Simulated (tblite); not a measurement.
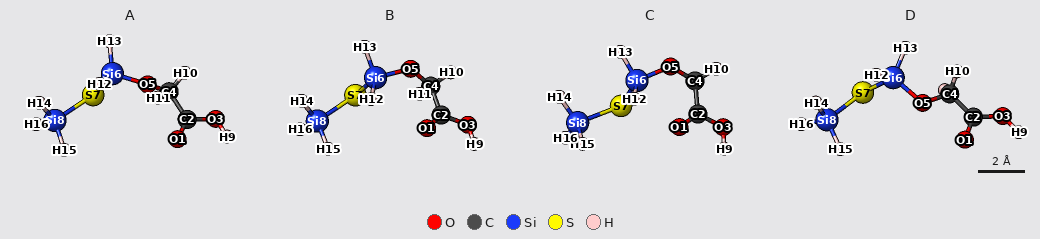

4 geometries from one relaxation of C2H8O3SSi2, in shuffled order. Style: ball-and-stick. Shown face on.

Theory: tblite, GFN2-xTB geometry optimisation, gas phase. 

### Order the frames from highest to lowest energy.

D, A, B, C. They are steps 0, 57, 84, 177, at +129.8 kJ/mol, +24.5 kJ/mol, +8.16 kJ/mol relative to the last. H9 moves most after the best rigid fit: 1.68 Å. Largest moves by element: H 1.68 Å, O 1.64 Å, S 1.01 Å, C 0.69 Å, Si 0.48 Å. Near-neighbour distances that change, for instance: O5–Si6 1.716 → 1.623 Å, O1–C2 1.281 → 1.200 Å, O3–H9 1.018 → 0.972 Å, C4–H10 1.140 → 1.095 Å. Bond angles that change, for instance: C4–O5–Si6 112.2° → 128.4°, C2–O3–H9 124.3° → 110.6°, O3–C2–C4 125.0° → 112.5°. Among other motions, groups turn about C4–O5 by about 140°, O5–Si6 by about 140°, Si6–S7 by about 80°. Over 177 geometry steps the energy falls by 129.8 kJ/mol.

The GFN2-xTB geometry optimisation behind this (16 atoms in its input) needed 1.8 s (wall time) on one thread of Arm Neoverse V1, with a peak memory of 0.18 GiB. The host was shared, so the time is rough.
